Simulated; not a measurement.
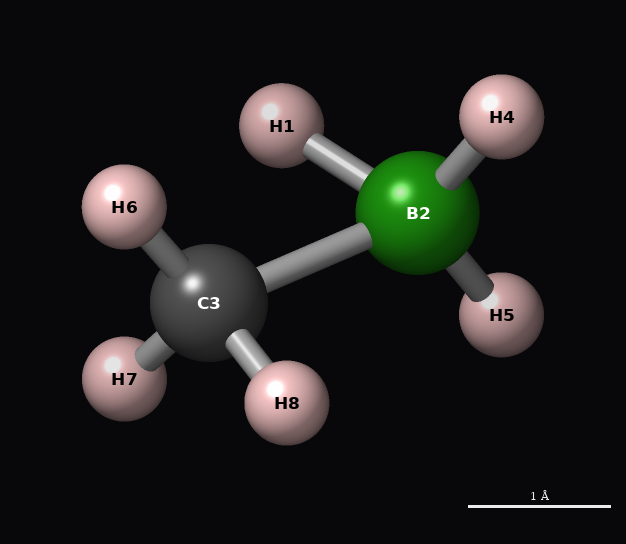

Orthographic view with a scale bar. Charge 0, doublet. The geometry was computed by an optimisation with PBE0-D4/def2-TZVP.

Give an XYZ file in the frame of the picture: x to the right, y up, z towards the viewer, origin at the mean of the atomic positions.

```xyz
8
CH6B
H   -0.17   0.93  -0.85
B    0.79   0.32  -0.29
C   -0.68  -0.32   0.29
H    1.38   0.99   0.50
H    1.38  -0.40  -1.04
H   -1.28   0.36   0.89
H   -1.28  -0.86  -0.44
H   -0.13  -1.03   0.93
```

Cost: the PBE0-D4/def2-TZVP run behind this (8 atoms in its input) took 32 s (wall time) on 2 threads (processor not recorded). The program was a development build.
